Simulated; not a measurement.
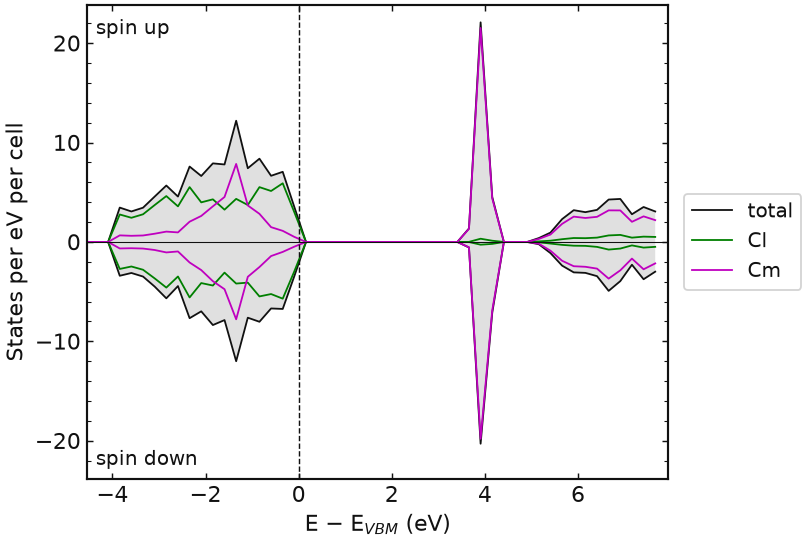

Density of states. Energies are counted from the top of the valence band. The partial curves are projected on Löwdin-orthogonalised atomic shells. Spin-down states are drawn negative.

The material is CmCl3, space group P1, 8 atoms in the cell, a distorted cell.

Method: DFT with r2SCAN, PAW plane waves, spin-polarised, 3×3×4 k mesh, 500 eV cutoff.

Question: Is there a gap at the Fermi level, and how wide?

Answer: There is a gap; over the k points computed it is 3.72 eV.

Question: How wide is the upper valence band?

Answer: The upper group of valence states starts about 3.8 eV under the valence-band top, with a gap beneath it; it holds about 50 electrons a cell.

Question: What is the character of the states on either side of the gap?

Answer: By projected weight, the top eV of the valence band is Cl (75 %) and Cm (25 %); the bottom eV of the conduction band is Cm almost alone.

The run may have settled in a state above the lowest, so this need not be the ground state. The atoms aren't at rest in this cell (largest force 0.6 eV/Å), so the relaxed material can differ. Spin-orbit coupling is left out, which matters for Cm.

Time and hardware: the run behind this (8 atoms in its input) took 2.2 min on one thread (processor not recorded). The program was a development build.
